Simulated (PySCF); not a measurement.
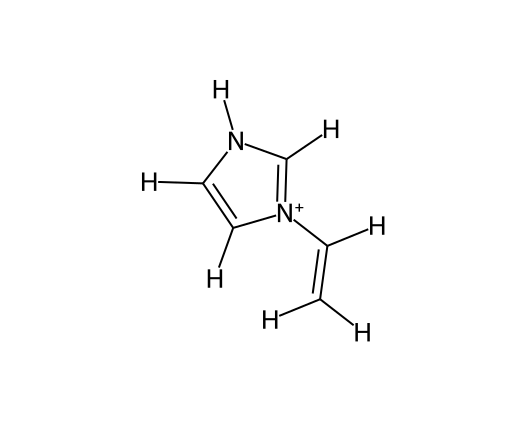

State: charge +1, singlet.

Question: Transcribe the drawing into SMILES.

Answer: C=C[n+]1cc[nH]c1

Question: What is the molecular formula?

Answer: C5H7N2, charge +1.

Question: An optimisation with GFN2-xTB gave a structure of which point group?

Answer: Cs. Other conformers may differ.

More results for the same structure follow; atom numbers are the same in all pictures, views and colours differ. Computed geometry: GFN2-xTB optimisation. No frequency run is at hand to confirm it as a minimum.

Geometry

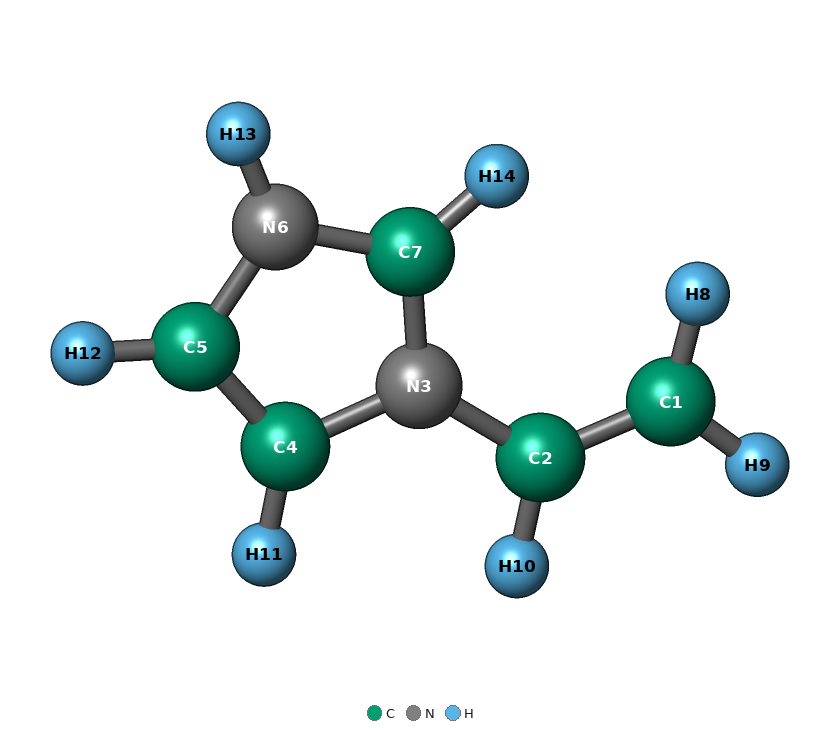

Numbered structure. No frequency run is at hand to confirm it as a minimum.

Estimate the angles C1–C2–H10, C2–C1–H8, C2–C1–H9, C2–N3–C4, N3–C4–C5, N3–C4–H11, N3–C7–H14, C4–C5–N6, C4–C5–H12, C5–C4–H11, C5–N6–H13, N6–C5–H12.

| angle | degrees |
| --- | --- |
| C1–C2–H10 | 122.2 |
| C2–C1–H8 | 124.0 |
| C2–C1–H9 | 119.9 |
| C2–N3–C4 | 123.7 |
| N3–C4–C5 | 107.6 |
| N3–C4–H11 | 122.5 |
| N3–C7–H14 | 126.1 |
| C4–C5–N6 | 106.7 |
| C4–C5–H12 | 130.2 |
| C5–C4–H11 | 129.8 |
| C5–N6–H13 | 125.5 |
| N6–C5–H12 | 123.2 |

Excitation

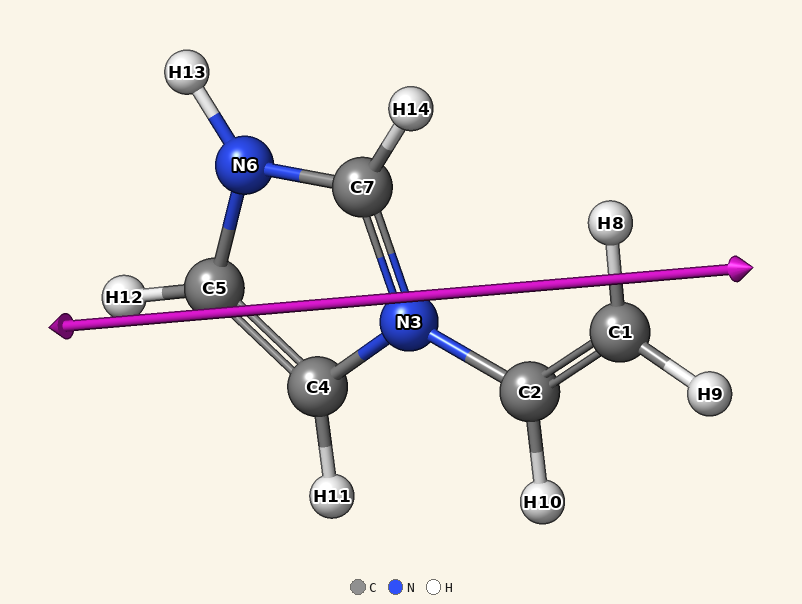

The double arrow shows the direction of the transition dipole to excited singlet state 3 (its length means nothing). No frequency run is at hand to confirm it as a minimum. Level of theory: TDDFT PBE0/def2-SVPD, vertical, gas phase, core orbitals frozen in the response (PySCF 2.14.0).

Question: How is the transition polarised?

Answer: In the molecular plane, close to the long direction C1···C5.

Question: Where does the transition lie, and how strong is it?

Answer: 6.88 eV (180 nm), oscillator strength 0.19, mainly HOMO → LUMO+1 (weight 0.84); transition dipole 2.73 D.

NMR shielding

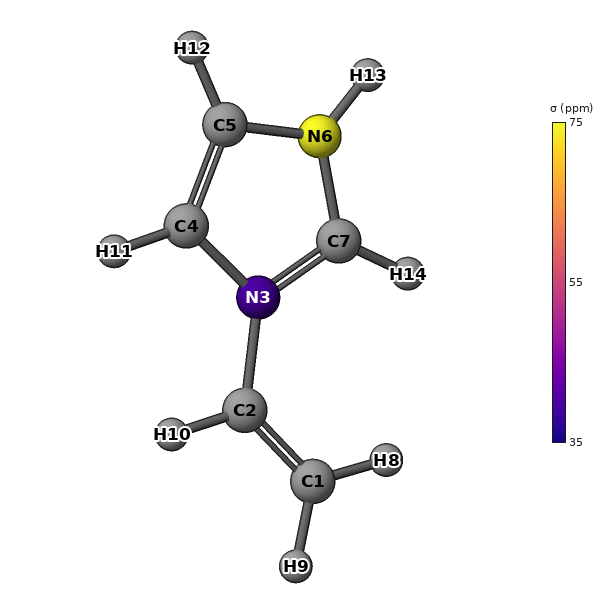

Atoms are coloured by their isotropic NMR shieldings (N only, the others grey). No frequency run is at hand to confirm it as a minimum. Method: GIAO PBE0/pcSseg-1 NMR shielding, non-relativistic, gas phase (PySCF 2.14.0).

Give the isotropic NMR shieldings of the N atoms atom by atom.

| atom | σ (ppm) |
| --- | --- |
| N3 | 39.9 |
| N6 | 74.4 |

Charges

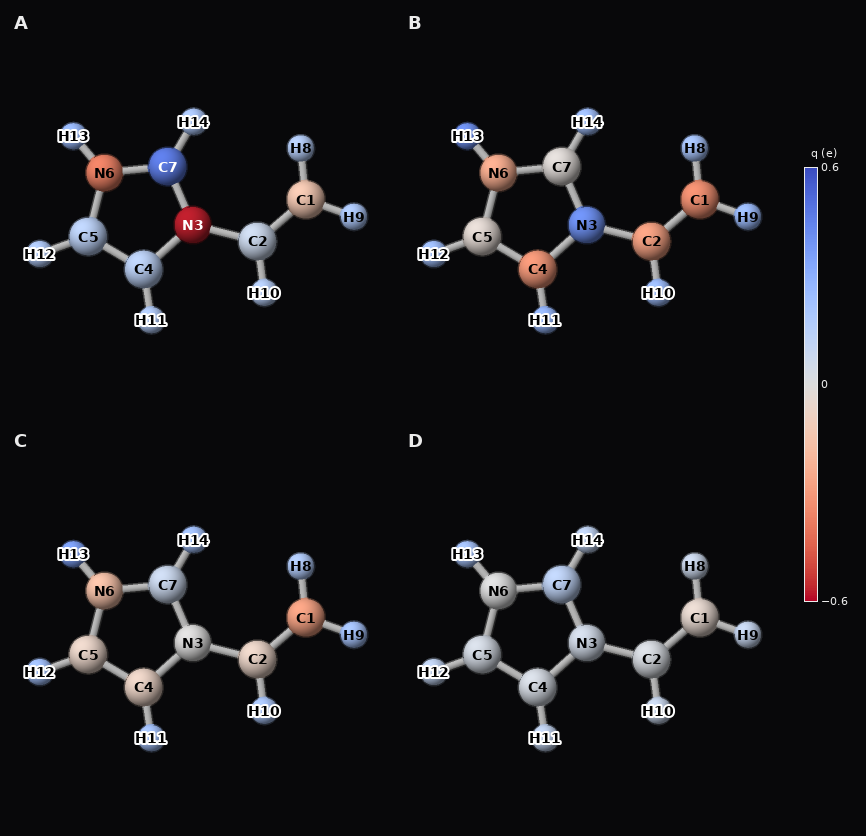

Atomic charges of one calculation by 4 schemes, on one colour scale. No frequency run is at hand to confirm it as a minimum. Level of theory: PBE0/pcSseg-1 (PySCF 2.14.0).

Question: The schemes are ESP-fitted, Hirshfeld, IAO, Mulliken. Which panel shows which?

Answer: A Mulliken, B ESP-fitted, C IAO, D Hirshfeld.

List the charges (e), one line for each set of equivalent atoms.

| atom | Mulliken | ESP-fitted | IAO | Hirshfeld |
| --- | --- | --- | --- | --- |
| C1 | −0.14 | −0.33 | −0.27 | −0.05 |
| C2 | 0.07 | −0.27 | −0.07 | 0.02 |
| N3 | −0.57 | 0.40 | 0.00 | 0.05 |
| C4 | 0.13 | −0.30 | −0.07 | 0.03 |
| C5 | 0.13 | −0.03 | −0.07 | 0.04 |
| N6 | −0.36 | −0.24 | −0.16 | 0.00 |
| C7 | 0.46 | −0.02 | 0.08 | 0.13 |
| H8 | 0.16 | 0.20 | 0.17 | 0.07 |
| H9 | 0.18 | 0.24 | 0.21 | 0.09 |
| H10 | 0.15 | 0.24 | 0.19 | 0.08 |
| H11 | 0.16 | 0.26 | 0.21 | 0.10 |
| H12 | 0.17 | 0.23 | 0.22 | 0.11 |
| H13 | 0.25 | 0.40 | 0.34 | 0.21 |
| H14 | 0.19 | 0.23 | 0.22 | 0.11 |

Mulliken values depend strongly on the basis set and can even reverse the polarity of a bond.

Wall time of the runs with 14 atoms in the input: PBE0/pcSseg-1 NMR shielding, 30 s; TDDFT PBE0/def2-SVPD, 37 s. They ran on one thread of Intel Xeon Platinum 8175M. Each time covers all that its run computed. The hosts were shared with other jobs, which can slow a run.
